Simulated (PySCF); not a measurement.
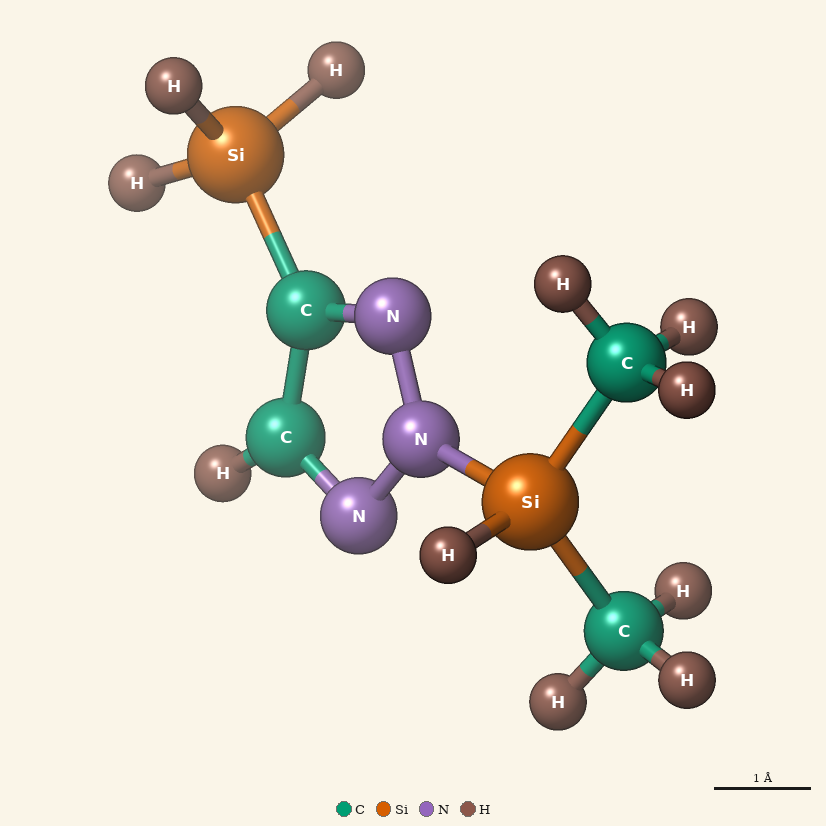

Depth is shown by fading: the farther an atom, the more it takes the colour of the background. The computed structure is the end point of a PBE0-D3(BJ)/def2-SVP optimisation. No frequency run is at hand to confirm it as a minimum. Masses are those of the most abundant isotopes; constants are for the rigid equilibrium geometry.

Question: Classify the rotor and give the rotational constants (MHz).

Answer: An asymmetric top (C1): A = 2616, B = 616, C = 522 MHz. Ray's parameter κ is −0.91, close to the prolate limit.

Run time: the PBE0-D3(BJ)/def2-SVP geometry optimisation behind this (20 atoms in its input) took 4.8 min (wall time) on one thread of Arm Neoverse V1, with a peak memory of 0.87 GiB. The host was shared, so the time is rough.
